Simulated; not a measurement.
## Density-of-states calculation, with input and output: LaP

LaP (Fm-3m, 2 atoms in the cell), computed with DFT LDA, scalar-relativistic, plane waves, PAW, no spin polarisation.

It belongs to a series of runs on one base structure; here: no spin, no U: the state that is screened.

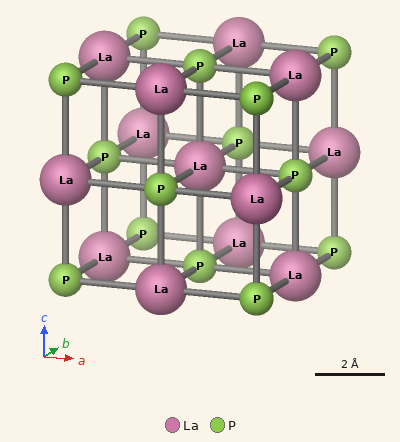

Figure 1. The structure as given in the input (ball-and-stick view of the cell 4 times as large as that of the calculation, set on its symmetry axes, seen slightly off an axis). Near neighbours in the crystal (not all of them lie inside the picture): La has 6 P at 3.01 Å; P has 6 La at 3.01 Å.

The input:
```yaml
crystal:
  lattice:
    - [0.0, 3.0124996987, 3.0124996987]
    - [3.0124996987, 0.0, 3.0124996987]
    - [3.0124996987, 3.0124996987, 0.0]
  atoms:
    - { symbol: La, position: [0.5, 0.5, 0.5] }
    - { symbol: P, position: [0.0, 0.0, 0.0] }
basis:
  ecutwfc: 420
  ecutrho_ratio: 4
kpoints:
  mp_grid: { grid: [4, 4, 4] }
hamiltonian:
  xc: lda
scf:
  occupations: { method: gaussian, width: 0.05 }
  n_extra_bands: 19
output:
  forces: true
  stress: true
  eigenvalues: true
  populations: true
  hubbard: { sites: [{ species: La, l: f }] }
  dos: { projected: true, de: 0.02 }
  write_density: true
  write_potential: true
  elf: true
  volumetric_format: npy
```

Launched with:
```bash
dft run input.yaml --threads 4 --pin off --max-ram 6144MiB --backend cpu --events-out ev --progress --plain --runs-dir out
```

Log:
```
La: projections on atomic orbitals take those of the free atom [Kr 4d10] 4f0 5s2 5p6 5d1 6s2, of charge +0.00 (hamiltonian.pseudopotentials.projection_atoms); the dataset's partial waves leave at most 1.9e-5 of an orbital's norm unspanned inside its sphere
scf.n_extra_bands = 19 over 8 filled bands (N_el = 16.0): the run solves 27 bands
Engine: dft, aarch64-unknown-linux-gnu
Pseudopotentials: kind: paw
Pseudopotential: La, paw, valence charge 11, recommended cutoff 420 eV (normal), La.paw
Pseudopotential: P, paw, valence charge 5, recommended cutoff 420 eV (normal), P.paw
Functional definition: SPW92
  exchange = slater_x
  correlation = pw_c
Crystal: 2 atoms, lattice volume = 54.678 Å³
Basis set: ecut = 420 eV, 1067 PW (Γ)
Bands: 27, of which v1, the nominal top of the filled ones, is band 8 counted from 1 (7 counted from 0)
Symmetry: 48 space group operations
Space group: Fm-3m (ITA 225), of the structure as read, at distance tolerance 3.8e-5 Å
k-points: 8 of 64
Non-local potential: La, projectors of the file, l = 0: 3, l = 1: 2, l = 2: 2, l = 3: 3
Non-local potential: P, projectors of the file, l = 0: 2, l = 1: 2, l = 2: 2
PAW form: soft (Blöchl's): semilocal exchange-correlation on the pseudo side does not see the compensation charge
PAW frozen core: La, regenerated for the run's functional, and the local potential with it (the file was generated under x = pbe(κ = 0.804, μ = 0.2195149727645171), c = pbe(β = 0.06672455060314922))
PAW frozen core: P, regenerated for the run's functional, and the local potential with it (the file was generated under x = pbe(κ = 0.804, μ = 0.2195149727645171), c = pbe(β = 0.06672455060314922))
PAW one-centre angular grid: La, 590 points (default); XC on 64 Gauss nodes
PAW one-centre angular grid: P, 110 points (default); XC on 64 Gauss nodes
Initial density: superposition of atomic densities (neutral atoms: chi_scale 0, normalization atom), corrected by the library's trained network
Initial wavefunctions: pseudopotential atomic-orbital guess
Functional: x = slater, c = lda
SCF iter   1: F=—  HF=-6805.144840 eV  |F-HF|=—  |Δ(HF+E_count)|=         —  Δρ=4.46e-3  dr2=1.01e-2  ethr=1.77e-3  ⟨swp⟩=5.8  Hψ=1111  notcnv=0  defer=17
preconditioner: auto → none  [insulator: Δε(μ)=0.194 eV  Ē_g=14.890 eV  σ=0.050 eV  W_gap=0.99  n_scr=14 (ndim 8)  ℏωp=18.8 eV  f_vac=0.000  D(μ)=0.07/eV (n_scr^D=0)  ε∞_Penn≈2.6]
SCF iter   2: F=—  HF=-6805.142367 eV  |F-HF|=—  |Δ(HF+E_count)|=   2.47e-3  Δρ=2.05e-3  dr2=1.84e-3  ethr=6.30e-5  ⟨swp⟩=2.5  Hψ=423  notcnv=0  defer=66
SCF iter   3: F=—  HF=-6805.142028 eV  |F-HF|=—  |Δ(HF+E_count)|=   3.38e-4  Δρ=3.02e-4  dr2=4.13e-5  ethr=1.15e-5  ⟨swp⟩=2.4  Hψ=213  notcnv=0  defer=66
SCF iter   4: F=—  HF=-6805.142019 eV  |F-HF|=—  |Δ(HF+E_count)|=   8.94e-6  Δρ=4.42e-5  dr2=7.43e-7  ethr=2.58e-7  ⟨swp⟩=2.4  Hψ=195  notcnv=0  defer=66
iter 5 did not close the SCF: its close was put off for the readings that it lacked (scf_convergence_deferred on its scf_iter line)
SCF iter   5: F=-6805.142019 eV  HF=-6805.142019 eV  |F-HF|=2.54e-8  |Δ(HF+E_count)|=   2.11e-7  Δρ=7.06e-6  dr2=3.54e-8  ethr=4.64e-9  ⟨swp⟩=2.0  Hψ=189  notcnv=0  defer=66
SCF iter   6: F=-6805.142019 eV  HF=-6805.142019 eV  |F-HF|=3.97e-10  |Δ(HF+E_count)|=   1.02e-8  Δρ=1.25e-6  dr2=7.63e-10  ethr=2.21e-10  ⟨swp⟩=13.4  Hψ=1639  notcnv=0
SCF 1 converged in 6 iterations: F = -6805.142019 eV  dr2 = 7.63e-10
  greatest PAW one-centre occupation: 0.973 electrons in one spin orbital (limit 2), on the La atom at site 0 (counted from 0), in its partial waves of l = 0
```

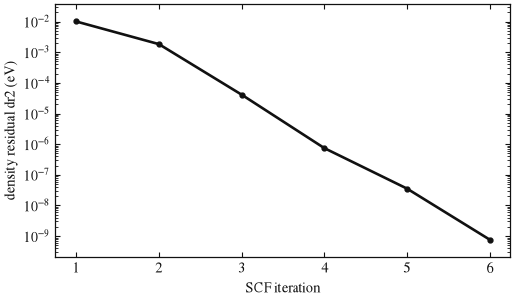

Figure 2. Convergence of the self-consistent field: density residual dr2 against the SCF iteration. The residual falls at every step.

```
SCF converged after 6 iterations
Free energy (F): -6805.142019 eV
Harris-Foulkes:  -6805.142019 eV  (|F-HF|=3.97e-10)
Internal energy: -6805.141944 eV  (E = F + TS)
E sigma→0 (E₀):  -6805.141981 eV
Entropy (-TS):   -0.000075 eV (-0.038 meV/atom)
Fermi energy:    8.729695 eV
--- Per-component energies (eV) ---
  E_band       = -41.167501
  E_kinetic    = 261.414042
  E_local      = -396.535864  (includes V_loc(G=0)·N_el)
  E_nonlocal   = 134.994934
  E_hartree    = 121.511911
  E_xc         = -199.472689
  E_vxc        = -208.173665  (∫ρ·V_xc dr)
  E_paw        = -5784.334827  (= ΣΔE_a)
  E_vpaw       = -75.891248  (= ΣTr[D̂ρ^β])
  E_aug_tail   = 0.000003  (compensation charges beyond the density's cutoff)
  E_ewald      = -943.159522
  E_core_change = 0.440068  (= ΣΔE_core)
  E_smearing   = -0.000075  (= −TS)
  E_closure    = 0.000000  (closes the sum)
  Σ components = -6805.142019   (vs F -6805.142019, Δ=0.00e0)
--- Forces (eV/Å), atoms counted from 1 ---
  atom   1  La     0.00000000    -0.00000000    -0.00000000
  atom   2  P     -0.00000000     0.00000000     0.00000000
  max |Σ_I F_I| component: 1.53e-29 eV/Å
--- Stress (GPa, compression-positive) ---
       -3.103081      -0.000000       0.000000
       -0.000000      -3.103081      -0.000000
       -0.000000      -0.000000      -3.103081
  P = ⅓ Tr σ = -3.1031 GPa (-31.031 kbar)
--- Band table (eV; the first three rows and the last of 8) ---
  k-point 0: bands = ["-23.0331", "-6.4997", "-6.4997", "-6.4997", "-0.4184", "8.8245", "8.8245", "8.8245", "10.4585", "10.4585", "10.4585", "11.2479", "11.3526", "11.3526", "11.7955", "11.7955", "11.7955", "12.5212", "12.5212", "12.5212", "12.8275", "17.4496", "22.9590", "22.9590", "22.9590", "26.0561", "26.0561"]
  k-point 1: bands = ["-23.0088", "-6.8731", "-6.5262", "-6.5262", "0.3047", "6.9704", "7.7201", "7.7201", "10.5689", "11.0685", "11.0685", "11.6172", "11.6172", "11.6508", "11.8018", "12.1547", "12.1547", "12.5829", "14.4387", "14.4387", "15.0010", "18.8711", "20.3319", "20.3319", "20.5630", "23.8586", "23.8586"]
  k-point 2: bands = ["-22.9844", "-7.1981", "-6.5522", "-6.5522", "1.0892", "5.6534", "7.0673", "7.0673", "11.1121", "11.3818", "11.3818", "11.6571", "11.6571", "11.7469", "11.8081", "13.2779", "13.2779", "13.5406", "14.1818", "17.2613", "17.2613", "17.4799", "17.4799", "20.1936", "21.0611", "21.0611", "23.4040"]
  k-point 7: bands = ["-22.9690", "-6.8582", "-6.8582", "-6.7570", "0.3745", "7.0608", "7.7587", "7.7587", "10.8650", "10.8650", "11.5808", "11.5808", "11.6411", "11.7193", "11.7648", "12.7124", "12.7124", "13.9668", "14.3135", "14.3225", "18.8525", "19.1571", "19.1571", "19.1862", "20.6849", "22.1067", "22.1067"]
--- Löwdin populations: 2 sites ---
  site symbol       q [e]
     0     La     10.6229
     1      P      5.3473
  spilling = 0.001861 (of n_electrons = 16.000000)
--- Occupation matrices: 1 shell (Löwdin-built; ε = 2.00e-2, provisional) ---
  La0 f_4F: site group Oh (m-3m)
  La0 f_4F -      Tr n = 0.0984  λ = 0.001 0.010 0.010 0.010 0.022 0.022 0.022  [7× z3 0.14 (T1u 0.43) T1u(0.43)]
  Tr n, λ and their labels are of the run-group-symmetrised matrices; stabiliser: 96 of 96 elements of G0×{1,Θ} (closed), max defect 9.7e-17 at τ = 4.2e-3
```

File populations.tsv:
```
# site	symbol	l	j	q
# orbitals = lowdin
# n_electrons = 16.000000
# spilling = 0.001861
# projection_atom_La: [Kr 4d10] 4f0 5s2 5p6 5d1 6s2
0	La	0_5S	-	1.948410
0	La	0_6S	-	0.453682
0	La	1_5P	-	5.972688
0	La	2_5D	-	2.051358
0	La	3_4F	-	0.196759
1	P	0_3S	-	1.492676
1	P	1_3P	-	3.854656
```

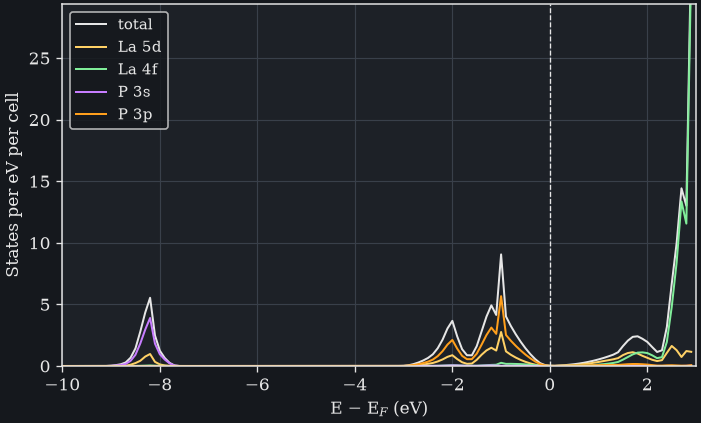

Figure 3. Density of states (projected on Löwdin-orthogonalised atomic shells), with energies from the Fermi level.

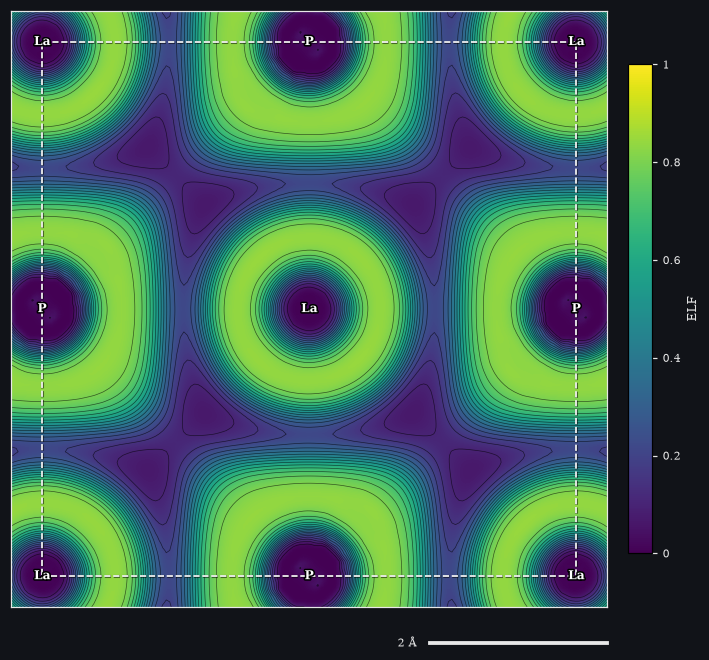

Figure 4. Electron localisation function on the (001) plane of the conventional cell. Atoms in the plane: La and P. La–P (3.01 Å): the ELF peaks at about 0.85 in the valence shell of P, 0.9 Å from its nucleus, and drops to about 0.20 between the two atoms (no shared pair; the contact is polar). The strong features right at La lie inside the PAW spheres (semicore, d or f shells) and say nothing about bonding. The fields are those of the smooth PAW valence density.

Summary:

| quantity | value |
| --- | --- |
| outcome | converged |
| space group (tolerance 0.01 Å) | Fm-3m (225) |
| electrons treated | 16 |
| free energy | −6805.1420 eV |
| Fermi energy | 8.730 eV |
| gap on the k-point mesh | none (metallic) |
| pressure | −3.10 GPa |
| largest force (length of the vector) | under 0.001 eV/Å |
| hardware | 4 threads of Arm Neoverse V1, 24 GiB of memory available, shared host |
| wall time | 0.56 s (CPU time 1.3 s) |
| peak memory | 0.31 GiB |
